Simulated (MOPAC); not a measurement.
**C3H7N (cyclopropylamine): PM6**

What is the vertical ionisation energy of C3H7N (cyclopropylamine) at PM6? 

Program for the calculation: MOPAC 23.2.5.

3 further runs of the same task are left out: 3 set aside as unsound or not needed.

## 1. The molecule

C3H7N: 11 atoms, total charge 0, spin state singlet. SMILES: `NC1CC1`. The shape was relaxed beforehand at PM6. This is one conformer, not always the lowest.

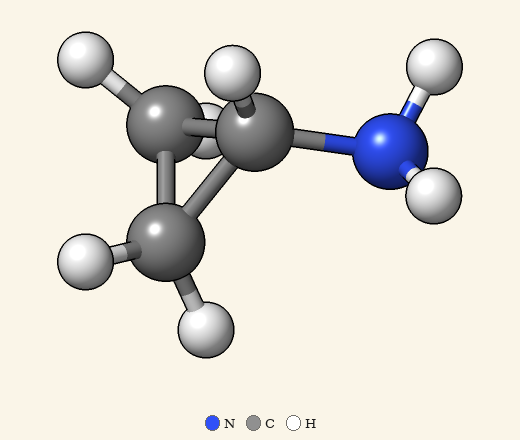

The structure, seen from a chosen angle (nitrogen blue, carbon grey, hydrogen white).

## 2. The harmonic vibrations at PM6

job.mop reads:

```
PM6 FORCE THERMO THREADS=1 AUX(PRECISION=6)
frequencies of C3H7N

N -1.167919 1 0.954473 1 -0.458562 1
C 0.170325 1 0.507850 1 -0.041879 1
C 0.225878 1 -0.648461 1 0.950876 1
C 0.599758 1 -0.882257 1 -0.498356 1
H -1.131850 1 1.370662 1 -1.384291 1
H -1.525979 1 1.654072 1 0.184696 1
H 0.940235 1 1.289258 1 0.030996 1
H 0.993081 1 -0.657540 1 1.719133 1
H -0.709254 1 -1.064742 1 1.325706 1
H 1.635606 1 -1.059317 1 -0.771393 1
H -0.075758 1 -1.461252 1 -1.128067 1
```

On the command line:

```
mopac job.mop
```

job.out:

```text
MOPAC v23.2.5
PM6 CALCULATION RESULTS
[...]
           Empirical Formula: C3 H7 N  =    11 atoms
      MOLECULAR POINT GROUP   :   Cs
[...]
 DIPOLE           X         Y         Z       TOTAL
 POINT-CHG.     0.534    -0.570    -0.364     0.861
 HYBRID         0.042    -0.857    -0.547     1.018
 SUM            0.576    -1.427    -0.911     1.788
          GRADIENT NORM =   0.09392
[...]
          ZERO POINT ENERGY      56.573 KCAL/MOL
[...]
 FREQUENCY           191.34         N  1 -- H  6         +44.6% (312.3%)      1.2%
[...]
 FREQUENCY           348.26         N  1 -- C  2         +16.6% (154.4%)      0.0%
[...]
 FREQUENCY          2782.77         C  4 -- H 10         +25.6% ( 50.1%)     96.3%
[...]
 FREQUENCY          2785.80         C  3 -- H  8         +26.1% ( 50.5%)     95.9%
[...]
 FREQUENCY          2805.32         N  1 -- H  6         +49.6% ( 71.9%)     96.8%
[...]
 FREQUENCY          2838.76         N  1 -- H  5         +49.8% ( 69.5%)     97.5%
[...]
   TEMP. (K)   PARTITION FUNCTION   H.O.F.    ENTHALPY  HEAT CAPACITY ENTROPY
                                   KCAL/MOL   CAL/MOLE    CAL/K/MOL  CAL/K/MOL
 298.00  VIB.     0.2645D+01                  1094.3946    10.0291     5.6054
         ROT.     0.3583D+05                   888.2803     2.9808    23.8199
         INT.     0.9478D+05                  1982.6749    13.0099    29.4254
         TRA.     0.4171D+27                  1480.4672     4.9680    38.0452
         TOT.                       17.090    3463.1421    17.9779    67.4705
 200.00  VIB.     0.1553D+01                   369.4843     5.0215     2.7220
         ROT.     0.1970D+05                   596.1613     2.9808    22.6312
[...]
           FORCE CONSTANT IN CARTESIAN COORDINATES (Millidynes/A)
    ATOM   CHEMICAL       X               Y               Z
   NUMBER   SYMBOL  FORCE CONSTANT  FORCE CONSTANT  FORCE CONSTANT
      1       N        7.863778        4.349055        5.613428
      2       C        8.894415        7.320173        5.535543
      3       C        6.331394        8.269328        5.380785
      4       C        6.329670        4.316581        9.335256
      5       H        1.491243        3.020686        1.333001
      6       H        1.489891        0.507957        3.847082
      7       H        1.488521        2.607065        1.427413
      8       H        3.126730        0.765091        1.553753
      9       H        1.675309        3.197943        0.594184
     10       H        3.124685        1.184143        1.136747
[...]
 * JOB ENDED NORMALLY *
[...]
```

It took 0.12 s on 1 thread of Arm Neoverse N1, shared host.

## 3. The doublet cation: the energy at PM6

mol.mop reads:

```
CHARGE=1 1SCF UHF DISP PM6 THREADS=1 AUX(PRECISION=6)
job C3H7N

N -1.167919 1 0.954473 1 -0.458562 1
C 0.170325 1 0.507850 1 -0.041879 1
C 0.225878 1 -0.648461 1 0.950876 1
C 0.599758 1 -0.882257 1 -0.498356 1
H -1.131850 1 1.370662 1 -1.384291 1
H -1.525979 1 1.654072 1 0.184696 1
H 0.940235 1 1.289258 1 0.030996 1
H 0.993081 1 -0.657540 1 1.719133 1
H -0.709254 1 -1.064742 1 1.325706 1
H 1.635606 1 -1.059317 1 -0.771393 1
H -0.075758 1 -1.461252 1 -1.128067 1
```

On the command line:

```
mopac mol.mop
```

mol.out:

```text
MOPAC v23.2.5
PM6 CALCULATION RESULTS
[...]
           Empirical Formula: C3 H7 N  =    11 atoms
      MOLECULAR POINT GROUP   :   Cs
[...]
     SCF FIELD WAS ACHIEVED
[...]
                              SUM =        224.30543 KCAL/MOL = FINAL HEAT OF FORMATION
          TOTAL ENERGY            =       -632.50520 EV
          ELECTRONIC ENERGY       =      -2283.31945 EV
          CORE-CORE REPULSION     =       1650.81424 EV
          COSMO AREA              =        102.74 SQUARE ANGSTROMS
          COSMO VOLUME            =         86.20 CUBIC ANGSTROMS
          IONIZATION POTENTIAL    =         16.991771 EV
          ALPHA SOMO LUMO (EV)    =        -16.992 -4.327
          BETA  SOMO LUMO (EV)    =        -17.071 -8.497
          NO. OF ALPHA ELECTRONS  =         12
          NO. OF BETA  ELECTRONS  =         11
          MOLECULAR WEIGHT        =         57.0950         POINT GROUP:  Cs
[...]
                             CARTESIAN COORDINATES
   1    N       -1.167919000     0.954473000    -0.458562000
   2    C        0.170325000     0.507850000    -0.041879000
   3    C        0.225878000    -0.648461000     0.950876000
   4    C        0.599758000    -0.882257000    -0.498356000
   5    H       -1.131850000     1.370662000    -1.384291000
   6    H       -1.525979000     1.654072000     0.184696000
   7    H        0.940235000     1.289258000     0.030996000
   8    H        0.993081000    -0.657540000     1.719133000
   9    H       -0.709254000    -1.064742000     1.325706000
  10    H        1.635606000    -1.059317000    -0.771393000
  11    H       -0.075758000    -1.461252000    -1.128067000
           Empirical Formula: C3 H7 N  =    11 atoms
[...]
              NET ATOMIC CHARGES AND DIPOLE CONTRIBUTIONS
  ATOM NO.   TYPE          CHARGE      No. of ELECS.   s-Pop       p-Pop
    1          N           0.180354        4.8196     1.46411     3.35554
    2          C          -0.265164        4.2652     1.10464     3.16052
    3          C          -0.231923        4.2319     1.09687     3.13505
    4          C          -0.234909        4.2349     1.09671     3.13820
    5          H           0.257985        0.7420     0.74202
    6          H           0.257495        0.7425     0.74250
    7          H           0.259724        0.7403     0.74028
    8          H           0.201254        0.7987     0.79875
    9          H           0.186844        0.8132     0.81316
   10          H           0.201475        0.7985     0.79853
   11          H           0.186866        0.8131     0.81313
 DIPOLE           X         Y         Z       TOTAL
 POINT-CHG.    -2.077     3.225    -1.069     3.982
 HYBRID        -0.405     0.585    -0.201     0.740
 SUM           -2.482     3.811    -1.270     4.722
[...]
                    (S**2)  =    0.760882
[...]
 * JOB ENDED NORMALLY *
[...]
```

Wall time 0.04 s (1 thread of Arm Neoverse N1, shared host).

## 4. What came out

At PM6:

| quantity | value |
| --- | --- |
| run 2, PM6: heat of formation | 17.1 kcal/mol |
| run 2, PM6: lowest harmonic wavenumber | 191 cm⁻¹ |
| run 2, PM6: highest harmonic wavenumber | 2839 cm⁻¹ |
| run 2, PM6: zero-point energy | 236.7 kJ/mol |
| doublet cation: total energy | -23.24414 Eh |
| doublet cation: HOMO energy (over α and β) | -16.99 eV |
| doublet cation: LUMO energy (over α and β) | -8.50 eV |
| doublet cation: heat of formation | 224.3 kcal/mol |
| doublet cation: ⟨S²⟩ | 0.761 |
| vertical ionisation energy (to the doublet cation) | 8.986 eV |

**Reading.** Removing an electron at fixed nuclei costs 8.99 eV (207 kcal/mol). All 27 modes (run 2, PM6) are real, so the shape is a minimum at this level.
